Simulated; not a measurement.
**Ni(111) with 4 thermally displaced layers, 2x2: scattering by thermal displacements**

How much do lattice vibrations at 180 K scatter the electrons of Ni? Layers with random displacements are laid between perfect leads, and the resistance is followed against their length.

Method: plane-wave DFT, PBE, PAW files, collinear spin; ballistic transport by layer matching (Landauer), zero bias; PAW set soft_1.

### 1. Starting point

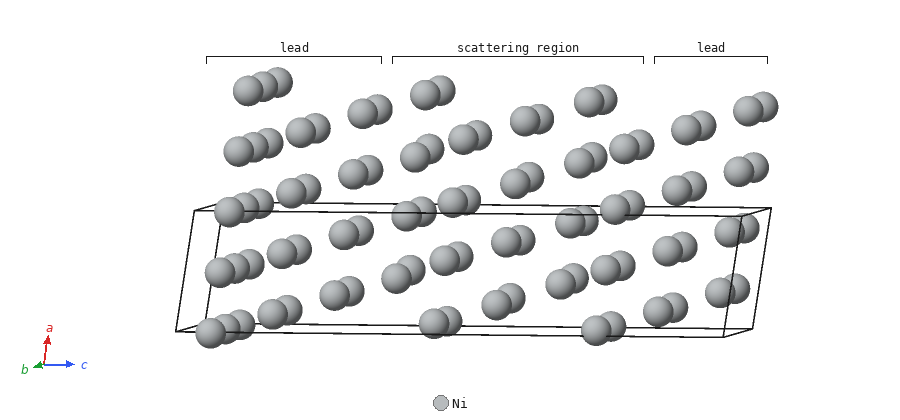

Start, viewed from the side, with the c axis across the page; nickel light grey. 2×1×1 cells are drawn. Some periodic images of atoms are drawn too.

The cell holds 40 atoms: 40 Ni. Cell: a = 4.984 Å, b = 4.984 Å, c = 20.397 Å, α = 93.5°, β = 86.5°, γ = 120.0°. It derives from Ni. Regions: lead, 24 atoms (24 Ni); scattering region, 16 atoms (16 Ni). The structure is stacked along c, and the current runs across the ab planes.

### 2. With 4 displaced layers

Each atom of 4 layers is moved at random, by amounts drawn from a normal law 0.0506 Å wide in each direction from the Debye model (450 K) at 180 K. The layers about the cell's end stay perfect and serve as the lead. Disorder leaves little or no symmetry, which makes such runs dear. Energies from -0.05 to 0.05 eV in steps of 0.05 eV are too few for the program's thermal sum, so it prints no conductance; for a metal the transmission near the Fermi level serves, at a fraction of the cost.

o

Input file input.yaml:

```yaml
crystal:
  lattice:
    - [4.9836885938, 0.0, 0.0]
    - [-2.4918442969, 4.3160009268, 0.0]
    - [1.2459221485, -0.7193334878, 20.3458234862]
  atoms:
    - { symbol: Ni, position: [0.9916666667, 0.0083333333, 0.05], spin: 1.0 }
    - { symbol: Ni, position: [0.9916666667, 0.5083333333, 0.05], spin: 1.0 }
    - { symbol: Ni, position: [0.4916666667, 0.0083333333, 0.05], spin: 1.0 }
    - { symbol: Ni, position: [0.4916666667, 0.5083333333, 0.05], spin: 1.0 }
    - { symbol: Ni, position: [0.1416666667, 0.3583333333, 0.15], spin: 1.0 }
    - { symbol: Ni, position: [0.1416666667, 0.8583333333, 0.15], spin: 1.0 }
    - { symbol: Ni, position: [0.6416666667, 0.3583333333, 0.15], spin: 1.0 }
    - { symbol: Ni, position: [0.6416666667, 0.8583333333, 0.15], spin: 1.0 }
    - { symbol: Ni, position: [0.2916666667, 0.2083333333, 0.25], spin: 1.0 }
    - { symbol: Ni, position: [0.2916666667, 0.7083333333, 0.25], spin: 1.0 }
    - { symbol: Ni, position: [0.7916666667, 0.2083333333, 0.25], spin: 1.0 }
    - { symbol: Ni, position: [0.7916666667, 0.7083333333, 0.25], spin: 1.0 }
    - { symbol: Ni, position: [0.9419035902, 0.0570488732, 0.3515941464], spin: 1.0 }
    - { symbol: Ni, position: [0.9394398252, 0.5521976704, 0.350900086], spin: 1.0 }
    - { symbol: Ni, position: [0.4607667185, 0.0691546587, 0.3482482553], spin: 1.0 }
    - { symbol: Ni, position: [0.4251332819, 0.5510368211, 0.350102869], spin: 1.0 }
    - { symbol: Ni, position: [0.0672725505, 0.4052490887, 0.4468986661], spin: 1.0 }
    - { symbol: Ni, position: [0.081163239, 0.9018156406, 0.4492126625], spin: 1.0 }
    - { symbol: Ni, position: [0.6020196009, 0.4205131187, 0.4496800502], spin: 1.0 }
    - { symbol: Ni, position: [0.6015042727, 0.9006736045, 0.4508749823], spin: 1.0 }
    - { symbol: Ni, position: [0.2517079084, 0.2591280427, 0.5481492743], spin: 1.0 }
    - { symbol: Ni, position: [0.2295230627, 0.753053617, 0.5505481119], spin: 1.0 }
    - { symbol: Ni, position: [0.7302455667, 0.2558127579, 0.5496036555], spin: 1.0 }
    - { symbol: Ni, position: [0.7482748231, 0.7609996296, 0.5508845973], spin: 1.0 }
    - { symbol: Ni, position: [0.883936652, 0.1071376614, 0.6519514795], spin: 1.0 }
    - { symbol: Ni, position: [0.8988279756, 0.5941872252, 0.653768474], spin: 1.0 }
    - { symbol: Ni, position: [0.4098180004, 0.1176111493, 0.6506582856], spin: 1.0 }
    - { symbol: Ni, position: [0.3962176728, 0.6262553586, 0.6548794944], spin: 1.0 }
    - { symbol: Ni, position: [0.0416666667, 0.4583333333, 0.75], spin: 1.0 }
    - { symbol: Ni, position: [0.0416666667, 0.9583333333, 0.75], spin: 1.0 }
    - { symbol: Ni, position: [0.5416666667, 0.4583333333, 0.75], spin: 1.0 }
    - { symbol: Ni, position: [0.5416666667, 0.9583333333, 0.75], spin: 1.0 }
    - { symbol: Ni, position: [0.1916666667, 0.3083333333, 0.85], spin: 1.0 }
    - { symbol: Ni, position: [0.1916666667, 0.8083333333, 0.85], spin: 1.0 }
    - { symbol: Ni, position: [0.6916666667, 0.3083333333, 0.85], spin: 1.0 }
    - { symbol: Ni, position: [0.6916666667, 0.8083333333, 0.85], spin: 1.0 }
    - { symbol: Ni, position: [0.8416666667, 0.1583333333, 0.95], spin: 1.0 }
    - { symbol: Ni, position: [0.8416666667, 0.6583333333, 0.95], spin: 1.0 }
    - { symbol: Ni, position: [0.3416666667, 0.1583333333, 0.95], spin: 1.0 }
    - { symbol: Ni, position: [0.3416666667, 0.6583333333, 0.95], spin: 1.0 }
magnetization:
  spin_polarized: true
kpoints:
  mp_grid: { grid: [5, 5, 1] }
hamiltonian:
  xc: pbe
  pseudopotentials: { kind: paw, paw: { folder: soft_1 } }
scf:
  occupations: { method: fermi_dirac, width: 0.1 }
output:
  transmission:
    leads: [[0, 4]]
    kmesh: [10, 10]
    e_range: [-0.05, 0.05]
    de: 0.05
  write_potential: true
  write_density: true
  volumetric_format: npy
  elf: true
```

On the command line:

```bash
> dft run input.yaml --threads 4 --pin off --max-ram 15360MiB --backend cpu --events-out ev --progress --plain --runs-dir out
```

Numbers of over 12 decimals in the logs are rounded to 6 here.

The program printed:

```text
Engine: dft, aarch64-unknown-linux-gnu
Pseudopotentials: kind: paw
Pseudopotential: Ni, paw, valence charge 18, recommended cutoff 420 eV (normal), soft_1/Ni.paw
Functional definition: PBE
  parameter kappa = 0.804
  parameter beta = 0.066725
  exchange = pbe_x(kappa = kappa, mu = beta*pi^2/3)
  correlation = pbe_c(beta = beta)
Crystal: 40 atoms, lattice volume = 437.631 Å³
Basis set: ecut = 420 eV, 8543 PW (Γ)
Bands: 456, of which v1, the nominal top of the filled ones, is band 360 counted from 1 (359 counted from 0)
Symmetry: 1 space group operations
Space group: P1 (ITA 1), of the structure as read, at distance tolerance 7.6e-5 Å
Magnetic group: BNS 1.1 (UNI 1), of the structure as read, at distance tolerance 7.6e-5 Å
k-points: 13 of 25 (time reversal used)
Non-local potential: Ni, projectors of the file, l = 0: 3, l = 1: 2, l = 2: 3, l = 3: 1
PAW form: soft (Blöchl's): semilocal exchange-correlation on the pseudo side does not see the compensation charge
PAW one-centre angular grid: Ni, 590 points (default); XC on 64 Gauss nodes
Initial density: superposition of atomic densities (chi_scale 0.1, normalization cell)
Starting moments: Σ|m| = 40 μB on 40 of 40 sites
Initial wavefunctions: pseudopotential atomic-orbital guess
Functional: x = pbe(κ = 0.804, μ = 0.219515), c = pbe(β = 0.066725)
iter 1 solved again at ethr=2.76e-3 eV; its pass at ethr=3.10e-3 eV (dr2=1.99e1 eV) is discarded
SCF iter   1: F=—  HF=-233561.792914 eV  |F-HF|=—  |Δ(HF+E_count)|=         —  Δρ=4.59e-2 (↑4.59e-2 ↓4.49e-2)  dr2=1.99e1  dr2_m=3.64e-1  M=32.602 μB ∫|m|=34.756 μB  β_m=0.30  ethr=2.76e-3  ⟨swp⟩=2.0  Hψ=55218  notcnv=0
Mixer restart at iter 1: flushing history
preconditioner: auto → Kerker (q_TF=auto, 2.964 Å⁻¹)  [metal: Δε(μ)=0.001 eV  Ē_g=8.746 eV  σ=0.100 eV  W_gap=0.00  n_scr=206 (ndim 8)  ℏωp=35.5 eV  f_vac=0.000  D(μ)=61.14/eV (n_scr^D=894)]
spin=Collinear: Kerker preconditioning applied to the charge; magnetization (m = ρ↑ − ρ↓) channel mixes plain (no charge-response kernel on spin).
SCF iter   2: F=—  HF=-233561.380562 eV  |F-HF|=—  |Δ(HF+E_count)|=   4.12e-1  Δρ=1.31e-2 (↑1.20e-2 ↓1.31e-2)  dr2=6.60e-1  dr2_m=3.96e-1  M=31.082 μB ∫|m|=33.502 μB  β_m=0.32  ethr=2.76e-3  ⟨swp⟩=3.0  Hψ=19072  notcnv=0  defer=2
SCF iter   3: F=—  HF=-233571.982459 eV  |F-HF|=—  |Δ(HF+E_count)|=    1.06e1  Δρ=1.57e-2 (↑7.46e-3 ↓1.57e-2)  dr2=4.95e-1  dr2_m=3.73e-1  M=30.046 μB ∫|m|=32.731 μB  β_m=0.66  ethr=9.17e-5  ⟨swp⟩=2.0  Hψ=19532  notcnv=0  defer=1497
SCF iter   4: F=—  HF=-233587.799515 eV  |F-HF|=—  |Δ(HF+E_count)|=    1.58e1  Δρ=2.45e-2 (↑9.03e-3 ↓2.45e-2)  dr2=2.87e0  dr2_m=3.05e-1  M=27.448 μB ∫|m|=30.698 μB  β_m=0.24  ethr=6.88e-5  ⟨swp⟩=2.7  Hψ=22299  notcnv=0  defer=1525
SCF iter   5: F=—  HF=-233586.931746 eV  |F-HF|=—  |Δ(HF+E_count)|=   8.68e-1  Δρ=5.70e-3 (↑5.49e-3 ↓5.70e-3)  dr2=1.35e-1  dr2_m=6.79e-2  M=28.196 μB ∫|m|=31.272 μB  β_m=0.52  ethr=6.88e-5  ⟨swp⟩=2.0  Hψ=22133  notcnv=0  defer=1553
SCF iter   6: F=—  HF=-233589.536126 eV  |F-HF|=—  |Δ(HF+E_count)|=    2.60e0  Δρ=2.76e-3 (↑2.76e-3 ↓2.02e-3)  dr2=4.49e-2  dr2_m=1.80e-3  M=26.552 μB ∫|m|=29.936 μB  β_m=0.64  ethr=1.87e-5  ⟨swp⟩=2.0  Hψ=22961  notcnv=0  defer=1570
SCF iter   7: F=—  HF=-233589.544998 eV  |F-HF|=—  |Δ(HF+E_count)|=   8.87e-3  Δρ=1.37e-3 (↑1.13e-3 ↓1.37e-3)  dr2=7.35e-3  dr2_m=4.50e-3  M=26.621 μB ∫|m|=30.023 μB  β_m=0.78  ethr=6.24e-6  ⟨swp⟩=2.0  Hψ=21818  notcnv=0  defer=1570
SCF iter   8: F=—  HF=-233589.550003 eV  |F-HF|=—  |Δ(HF+E_count)|=   5.00e-3  Δρ=1.16e-3 (↑6.96e-4 ↓1.16e-3)  dr2=9.01e-3  dr2_m=3.66e-4  M=26.520 μB ∫|m|=29.943 μB  β_m=0.66  ethr=1.02e-6  ⟨swp⟩=2.0  Hψ=20540  notcnv=0  defer=1570
[...]
SCF iter  11: F=—  HF=-233589.550916 eV  |F-HF|=—  |Δ(HF+E_count)|=   2.62e-5  Δρ=1.11e-4 (↑4.75e-5 ↓1.11e-4)  dr2=1.09e-4  dr2_m=6.51e-6  M=26.538 μB ∫|m|=29.955 μB  β_m=0.72  ethr=1.98e-8  ⟨swp⟩=2.0  Hψ=20478  notcnv=0  defer=1570
SCF iter  12: F=—  HF=-233589.550910 eV  |F-HF|=—  |Δ(HF+E_count)|=   6.00e-6  Δρ=6.31e-5 (↑1.87e-5 ↓6.31e-5)  dr2=3.30e-5  dr2_m=4.53e-6  M=26.538 μB ∫|m|=29.955 μB  β_m=0.75  ethr=1.52e-8  ⟨swp⟩=2.5  Hψ=20922  notcnv=0  defer=1570
SCF iter  13: F=—  HF=-233589.550905 eV  |F-HF|=—  |Δ(HF+E_count)|=   4.40e-6  Δρ=4.57e-5 (↑1.22e-5 ↓4.57e-5)  dr2=1.96e-5  dr2_m=1.53e-6  M=26.537 μB ∫|m|=29.954 μB  β_m=0.88  ethr=4.59e-9  ⟨swp⟩=2.2  Hψ=15896  notcnv=0  defer=1570
SCF iter  14: F=—  HF=-233589.550909 eV  |F-HF|=—  |Δ(HF+E_count)|=   3.98e-6  Δρ=3.57e-5 (↑1.68e-5 ↓3.57e-5)  dr2=1.25e-5  dr2_m=5.33e-7  M=26.538 μB ∫|m|=29.955 μB  β_m=0.68  ethr=2.72e-9  ⟨swp⟩=2.0  Hψ=16197  notcnv=0  defer=1570
SCF iter  15: F=—  HF=-233589.550908 eV  |F-HF|=—  |Δ(HF+E_count)|=   1.04e-6  Δρ=1.12e-5 (↑5.19e-6 ↓1.12e-5)  dr2=1.86e-6  dr2_m=9.47e-8  M=26.539 μB ∫|m|=29.955 μB  β_m=0.67  ethr=1.74e-9  ⟨swp⟩=2.0  Hψ=17370  notcnv=0  defer=1570
SCF iter  16: F=—  HF=-233589.550908 eV  |F-HF|=—  |Δ(HF+E_count)|=   2.16e-8  Δρ=8.12e-6 (↑3.40e-6 ↓8.12e-6)  dr2=6.67e-7  dr2_m=4.04e-8  M=26.539 μB ∫|m|=29.955 μB  β_m=0.58  ethr=2.59e-10  ⟨swp⟩=1.6  Hψ=14957  notcnv=0  defer=1570
SCF iter  17: F=—  HF=-233589.550908 eV  |F-HF|=—  |Δ(HF+E_count)|=   1.04e-8  Δρ=4.92e-6 (↑1.65e-6 ↓4.92e-6)  dr2=1.34e-7  dr2_m=2.22e-8  M=26.539 μB ∫|m|=29.955 μB  β_m=0.69  ethr=9.27e-11  ⟨swp⟩=2.4  Hψ=17508  notcnv=0  defer=1570
SCF iter  18: F=—  HF=-233589.550908 eV  |F-HF|=—  |Δ(HF+E_count)|=  8.44e-10  Δρ=1.06e-6 (↑8.88e-7 ↓1.06e-6)  dr2=1.91e-8  dr2_m=6.26e-10  M=26.539 μB ∫|m|=29.955 μB  β_m=0.74  ethr=1.86e-11  ⟨swp⟩=2.2  Hψ=17460  notcnv=0  defer=1570
SCF iter  19: F=—  HF=-233589.550908 eV  |F-HF|=—  |Δ(HF+E_count)|=   4.39e-9  Δρ=2.41e-6 (↑8.85e-7 ↓2.41e-6)  dr2=7.28e-8  dr2_m=2.99e-9  M=26.539 μB ∫|m|=29.955 μB  β_m=0.59  ethr=2.65e-12  ⟨swp⟩=2.0  Hψ=21264  notcnv=0  defer=1570  recentre
SCF iter  20: F=-233589.550908 eV  HF=-233589.550908 eV  |F-HF|=7.31e-8  |Δ(HF+E_count)|=  5.82e-10  Δρ=3.59e-6 (↑9.05e-7 ↓3.59e-6)  dr2=7.90e-8  dr2_m=7.40e-9  M=26.539 μB ∫|m|=29.955 μB  ethr=2.65e-12  ⟨swp⟩=7.3  Hψ=52937  notcnv=0
SCF 1 converged in 20 iterations: F = -233589.550908 eV  dr2 = 7.90e-8
  greatest PAW one-centre occupation: 1.001 electrons in one spin orbital (limit 2), on the Ni atom at site 20 (counted from 0), in its partial waves of l = 1
transmission: 279 of 2704 steps passed
transmission: 546 of 2704 steps passed
[...]
transmission: 2704 of 2704 steps passed
SCF converged after 20 iterations
Magnetization: 26.5388 μB (373.2694 up, 346.7306 down)
Absolute magnetization: 29.9939 μB (∫|ρ↑−ρ↓|, with the PAW one-centre terms)
Spin contamination: 0.2877 ħ² per cell (⟨S²⟩ above its minimum at these occupations)
Per-site moments (μB) at R_I (Å): [(0.701059, 1.027886), (0.700676, 1.027886), (0.702643, 1.027886), (0.700773, 1.027886), (0.700698, 1.027886), (0.701775, 1.027886), (0.701423, 1.027886), (0.700813, 1.027886), (0.701746, 1.021476), (0.701513, 1.019520), (0.701102, 0.996734), (0.696883, 1.027886), (0.701114, 0.996208), (0.701567, 0.973561), (0.703830, 0.988804), (0.701616, 0.999282), (0.707278, 0.971352), (0.703606,  [...]
Free energy (F): -233589.550908 eV
Harris-Foulkes:  -233589.550908 eV  (|F-HF|=7.31e-8)
Internal energy: -233587.449375 eV  (E = F + TS)
E sigma→0 (E₀):  -233588.500141 eV
Entropy (-TS):   -2.101534 eV (-52.538 meV/atom)
Fermi energy:    17.828466 eV
--- Per-component energies (eV) ---
  E_band       = -11623.613871
  E_kinetic    = 13563.845126
  E_local      = -110076.540295  (includes V_loc(G=0)·N_el)
  E_nonlocal   = -4700.975900
  E_hartree    = 59665.929784
  E_xc         = -4512.926885
  E_vxc        = -5822.673268  (∫ρ·V_xc dr)
  E_paw        = -66247.914206  (= ΣΔE_a)
  E_vpaw       = -23919.177599  (= ΣTr[D̂ρ^β])
  E_aug_tail   = 0.042103  (compensation charges beyond the density's cutoff)
  E_ewald      = -121278.909102
  E_smearing   = -2.101534  (= −TS)
  E_closure    = -0.000000  (closes the sum)
  Σ components = -233589.550908   (vs F -233589.550908, Δ=0.00e0)
--- Band table (eV; the first three rows and the last of 26) ---
  k-point 0 ↑: bands = [... 356 lower, 17.2594, 17.2648, 17.2681, 17.2747, 17.2772, 17.2848, 17.2892, 17.2926, ... 92 higher]
  k-point 1 ↑: bands = [... 356 lower, 17.1888, 17.1918, 17.1926, 17.1991, 17.2104, 17.2332, 17.2618, 17.2780, ... 92 higher]
  k-point 2 ↑: bands = [... 356 lower, 17.1678, 17.1788, 17.1956, 17.2018, 17.2224, 17.2327, 17.2363, 17.2411, ... 92 higher]
  k-point 12 ↓: bands = [... 356 lower, 17.9479, 18.0002, 18.0486, 18.0621, 18.0734, 18.0784, 18.0855, 18.0963, ... 92 higher]
--- Transmission ---
  basis      : 199 plane waves across, 26 finite elements along
  points     : 52, standing for a mesh of 10 x 10
  energies   : 3 from -0.050000 to 0.050000 eV about the Fermi level, 0.050000 eV apart; the leads are filled to 0.000000 eV, and channels, transmission and decay are at 0.000000 eV
  crystal 0  : Ni4, at the sites [0, 4], period 2.0346 Å, over 12.21 Å; its Hamiltonian steps by up to 3.1 meV
    offset         : up to 0.0000 Å between an atom of the period and one for which it stands
    channels       : 2.490000e0 up, 7.160000e0 down
    conductance    : none, the energies end too early or step too widely for 300 K: set another output.transmission.e_range or a lower de, or, where they end at an eighth of basis.ecutwfc, a higher one
  junction   : crystal 0 to crystal 0, 0.69 to 19.00 Å
    transmission   : 2.472715e0 up, 6.246956e0 down
    conductance    : none, the energies end too early or step too widely for 300 K: set another output.transmission.e_range or a lower de, or, where they end at an eighth of basis.ecutwfc, a higher one
```

Elapsed: 24 min, on 4 threads of Arm Neoverse V1, shared host; peak memory 6.2 GiB.

This step gave:

* free energy: -233589.5509 eV
* energy at zero smearing: -233588.5001 eV
* Fermi energy: 17.83 eV
* total moment: 26.54 μB
* absolute moment: 29.99 μB
* cell area: 21.51 Å²
* transmission at the energy nearest the Fermi level, spin up: 2.473
* transmission at the energy nearest the Fermi level, spin down: 6.247
* channels at the energy nearest the Fermi level, spin up: 2.49
* channels at the energy nearest the Fermi level, spin down: 7.16
* step of the lead's Hamiltonian: 3.1 meV

Per spin. The transmission, zone mean by energy, zero at the Fermi level:

```csv
energy (eV),T up,T down
-0.0500,2.47,5.68
0.0000,2.47,6.25
0.0500,2.47,6.10
```

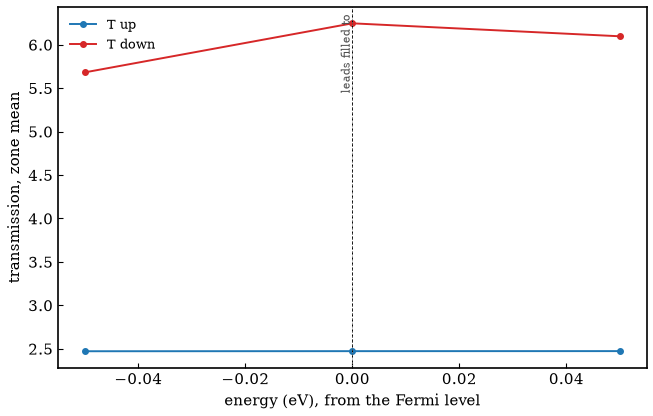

Transmission, zone mean, plotted against energy.

Per spin. Open channels, zone mean against energy, zero at the Fermi level:

```
energy (eV)  lead up  lead down
    -0.0500     2.49        6.5
     0.0000     2.49       7.16
     0.0500     2.53          7
```

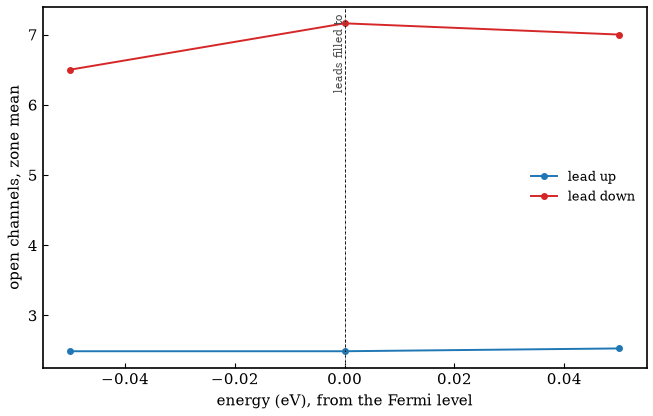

Open channels, zone mean, plotted against energy.

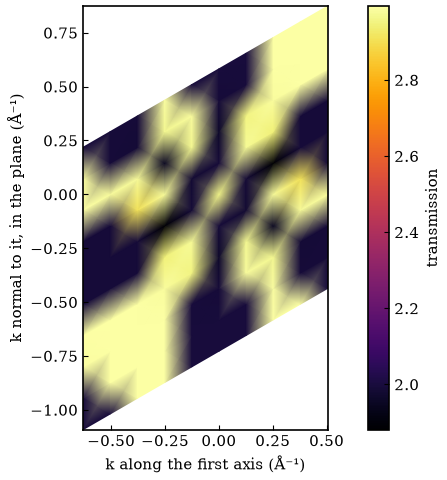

Transmission over k1 and k2. At 0.0000 eV from the Fermi level, spin up.

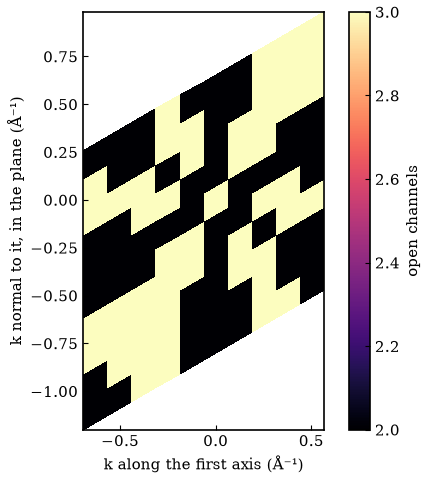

Open channels over k1 and k2. At 0.0000 eV from the Fermi level, spin up.

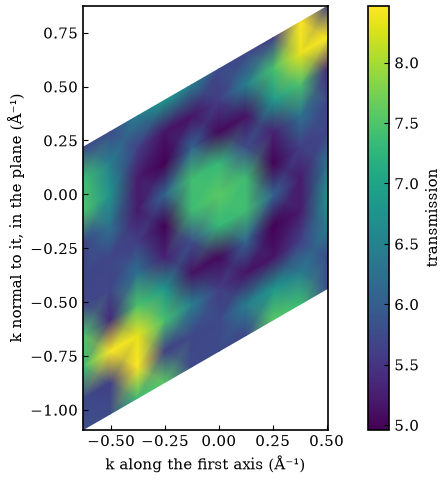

Transmission over k1 and k2. At 0.0000 eV from the Fermi level, spin down.

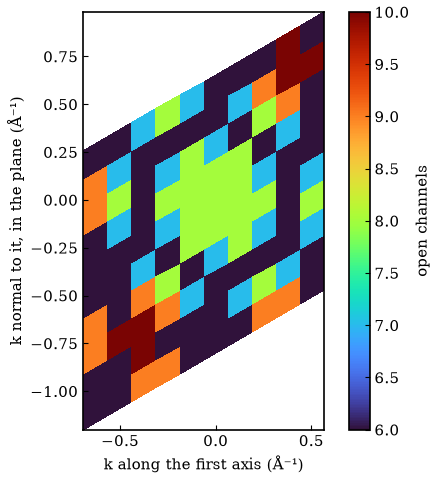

Open channels over k1 and k2. At 0.0000 eV from the Fermi level, spin down.

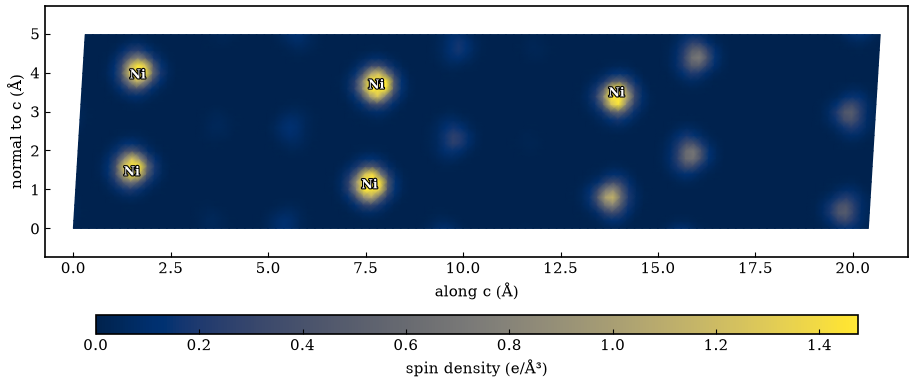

Spin density in the ca plane at fractional y = 0.551, with atoms of Ni within 0.2 Å of it. The map starts off the cell's origin, so that atoms lie inside it.

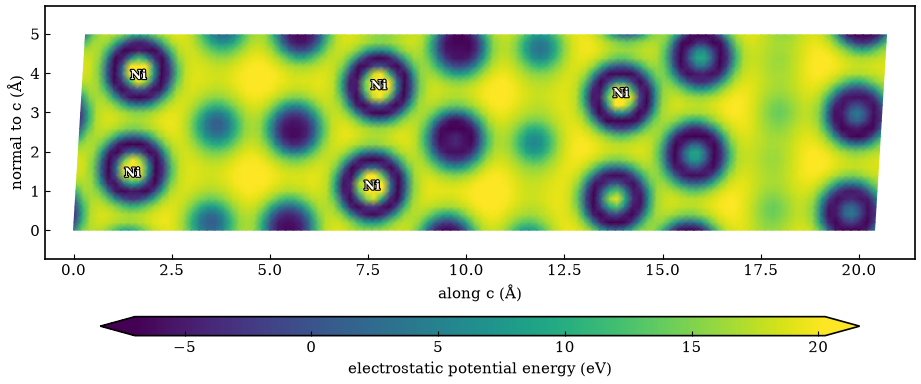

Electrostatic potential energy in the ca plane at fractional y = 0.551, with atoms of Ni within 0.2 Å of it. With pseudopotentials it is smooth inside the atoms' cores, unlike the true potential. The map starts off the cell's origin, so that atoms lie inside it.

(Continued in part 2 of 3.)

[Logs are printed without paths, hosts, clocks, repeated set-up lines and the standing remarks that a program may print on its own settings, such as how far it seeks lower states.]

[Hosts, paths, dates, database ids (printed as entryN), source tags and the programs' standing remarks are cut or masked in the printed files.]
